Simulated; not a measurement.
System: Mg₂CdS₃, space group P-3m1 (No. 164) (cell built by us, not taken from a database).

Structure:
```cif
data_structure
_symmetry_space_group_name_H-M 'P 1'
_symmetry_Int_Tables_number 1
_cell_length_a 3.7640
_cell_length_b 3.7640
_cell_length_c 9.2329
_cell_angle_alpha 90.000
_cell_angle_beta 90.000
_cell_angle_gamma 120.000
_cell_volume 113.29
loop_
_atom_site_label
_atom_site_type_symbol
_atom_site_fract_x
_atom_site_fract_y
_atom_site_fract_z
_atom_site_occupancy
Mg1 Mg 0.33333 0.66667 0.66207 1
Mg2 Mg 0.66667 0.33333 0.33793 1
Cd1 Cd 0.00000 0.00000 0.00000 1
S1 S 0.00000 0.00000 0.50000 1
S2 S 0.33333 0.66667 0.17790 1
S3 S 0.66667 0.33333 0.82210 1
```

Input of one of the runs behind the figure:
```
crystal:
  lattice:
    - [3.7690887102, 0.0, 0.0]
    - [-1.8845443551, 3.2641265721, 0.0]
    - [0.0, 0.0, 9.2267705402]
  atoms:
    - { symbol: Mg, position: [0.3333333333, 0.6666666667, 0.6618837324] }
    - { symbol: Mg, position: [0.6666666667, 0.3333333333, 0.3381162676] }
    - { symbol: Cd, position: [0.0, 0.0, 0.0] }
    - { symbol: S, position: [0.0, 0.0, 0.5] }
    - { symbol: S, position: [0.3333333333, 0.6666666667, 0.1783877715] }
    - { symbol: S, position: [0.6666666667, 0.3333333333, 0.8216122285] }
basis:
  ecutwfc: 420
kpoints:
  mp_grid: { grid: [12, 12, 4] }
hamiltonian:
  xc: pbe
scf:
  occupations: { method: gaussian, width: 0.02 }
output:
  forces: true
  stress: true
  eigenvalues: true
relax:
  adjacent_minimum: "off"
  f_tol: 0.01
  max_steps: 80
  cell: { stress_tol: 0.05 }
```

Launched with:
```bash
dft run input.yaml --threads 1 --pin off --max-ram 2560MiB --backend cpu --events-out ev --progress --plain --runs-dir out
```

Computed with an electronic-structure code: third-order Birch-Murnaghan fit to density functional energies at scaled volumes of the given relaxed cell, shape and atoms relaxed at each volume; energies count from the fitted minimum; plane waves with PAW datasets, Γ-centred k mesh. Level: PBE, no spin polarisation.

| setting | value |
| --- | --- |
| wave cutoff | 420 eV |
| k mesh | 12×12×4 |
| occupations | Gaussian |
| smearing width | 0.02 eV |

Predict the energy above the minimum, pressure and gap on the k mesh against volume. The volume takes the values 17.182, 17.748, 18.315, 18.881, 19.448, 20.014 Å³/atom.

A third-order Birch–Murnaghan fit gives V0 = 18.88 Å³/atom, B0 = 73.3 GPa and B′ = 4.3. The energy above the minimum is 41.2 meV/atom at volume 17.182 Å³/atom and 14.0 meV/atom at 20.014 Å³/atom; the lowest computed point is at volume 18.881 Å³/atom (0.0 meV/atom). The pressure falls from 8.45 GPa at volume 17.182 Å³/atom to −3.77 GPa at 20.014 Å³/atom, and changes sign near 18.88 Å³/atom. The gap on the k mesh stays open and runs from 1.814 eV at volume 17.182 Å³/atom to 1.610 eV at 20.014 Å³/atom.

```csv
volume (Å³/atom),energy above the minimum (meV/atom),pressure (GPa),gap on the k mesh (eV)
17.182,41.2,8.45,1.814
17.748,17.3,5.17,1.775
18.315,4.1,2.38,1.735
18.881,0.0,0.00,1.694
19.448,3.7,-2.04,1.653
20.014,14.0,-3.77,1.610
```

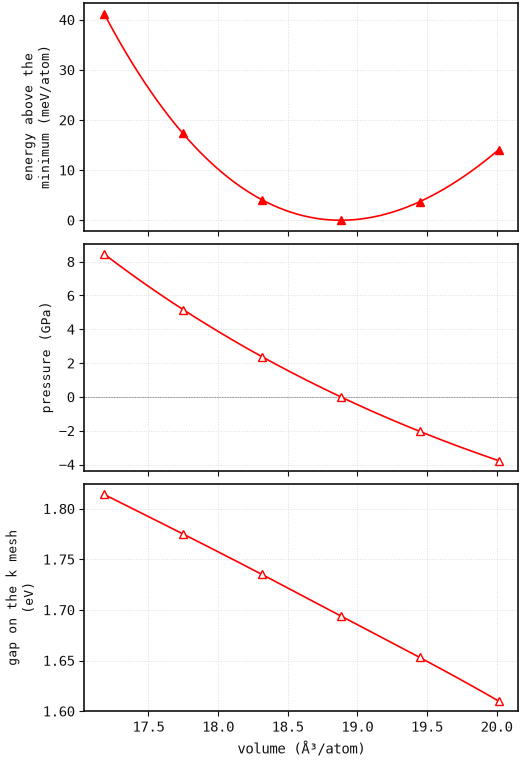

Wall time of the runs with 6 atoms in the input, where recorded: PBE fixed-volume relaxation (5 runs), 88 s to 1.9 min each; PBE cell relaxation, 2 min. They ran on one thread of Intel Xeon at 2.5 GHz (Skylake/Cascade Lake). Each time covers all that its run computed. The hosts were shared, and the program was a development build.
